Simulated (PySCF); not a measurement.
**Run report: HOF, NMR shielding calculation**

The run: NMR shielding calculation of HOF, SMILES OF. Method and program: GIAO WP04/pcSseg-2 NMR shielding, non-relativistic, IEF-PCM chloroform (PySCF 2.14.0).

The geometry comes from this level: PBE0-D3(BJ)/def2-TZVP. Figures and captions count atoms from 1; the log counts them from 0 in places.

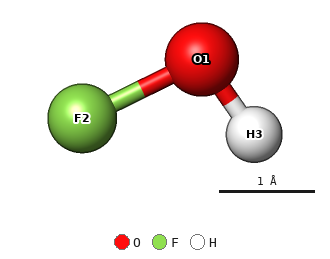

The input geometry (ball-and-stick view, seen on its broad side; atoms are numbered from 1 in the order of the input).

**The input**
```
{"job": {"kind": "nmr", "xc": "WP04", "basis": "pcSseg-2", "pop": false, "solvent": "chloroform"}, "charge": 0, "multiplicity": 1}
O     -0.456364     0.182716    -0.174517
F      0.103147    -0.727524     0.740267
H      0.359462     0.509642    -0.582497
```

The first line tells a small driver script what to run in PySCF; the rest is the geometry in Å.

Hardware: 1 CPU thread, shared host.

Launch command:
```bash
OMP_NUM_THREADS=1 python <driver script> task.json out
```

**What the program printed**
```
coarse grid: 2792 points
cycle   1  E = -178.6746879306  dE =  9.938e-02  |g| = 5.992e-01  |ddm| = 1.082e+00
cycle   2  E = -178.6632133103  dE =  1.147e-02  |g| = 6.571e-01  |ddm| = 5.505e-01
cycle   3  E = -178.7272341284  dE = -6.402e-02  |g| = 7.464e-02  |ddm| = 3.013e-01
cycle   4  E = -178.7277012115  dE = -4.671e-04  |g| = 4.559e-02  |ddm| = 3.587e-02
cycle   5  E = -178.7280231642  dE = -3.220e-04  |g| = 8.248e-03  |ddm| = 1.748e-02
cycle   6  E = -178.7280332631  dE = -1.010e-05  |g| = 4.801e-04  |ddm| = 2.509e-03
cycle   7  E = -178.7280332981  dE = -3.496e-08  |g| = 9.304e-05  |ddm| = 2.143e-04
final grid: 28184 points
cycle   8  E = -178.7186635935  dE = -3.769e-05  |g| = 2.052e-03  |ddm| = 8.665e-03
cycle   9  E = -178.7186625904  dE =  1.003e-06  |g| = 3.191e-03  |ddm| = 1.633e-03
cycle  10  E = -178.7186640357  dE = -1.445e-06  |g| = 8.029e-04  |ddm| = 1.243e-03
cycle  11  E = -178.7186641237  dE = -8.799e-08  |g| = 2.570e-04  |ddm| = 3.285e-04
cycle  12  E = -178.7186641342  dE = -1.052e-08  |g| = 2.630e-05  |ddm| = 1.157e-04
cycle  13  E = -178.7186641343  dE = -1.070e-10  |g| = 4.364e-06  |ddm| = 1.075e-05
```

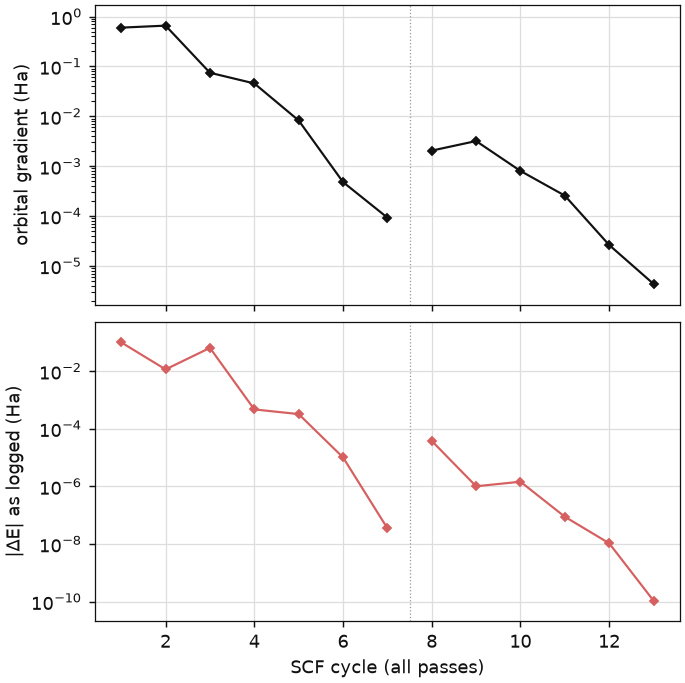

Convergence of the self-consistent field: orbital gradient and size of the energy change against the SCF cycle. The dotted line marks the change from a coarse to the final integration grid. The first 7 cycles use a coarse grid, the final grid takes over at cycle 8, and the field converges after 13 cycles in all.

```
converged SCF energy = -178.7186641343

GIAO shielding tensors (ppm)
atom      isotropic    diamagn.    paramagn.     s11        s22        s33       span
  0 O     -137.953     381.185    -519.137   -596.682   -147.337    330.162    926.844
  1 F      194.490     470.455    -275.965    -46.518    141.153    488.835    535.353
  2 H       19.093      27.661      -8.567      9.957     19.383     27.940     17.982
```

**Key numbers**

- outcome: converged
- total energy: −178.718664 hartree
- HOMO: −10.43 eV
- LUMO: −3.96 eV
- dipole moment: 2.26 D
- isotropic shielding, O: −138.0 ppm
- isotropic shielding, F: 194.5 ppm
- isotropic shielding, H: 19.1 ppm
- wall time: 1 s
- peak memory: 0.34 GiB

Hardware: one thread of Intel Xeon 6975P-C. The machine was shared with other jobs.
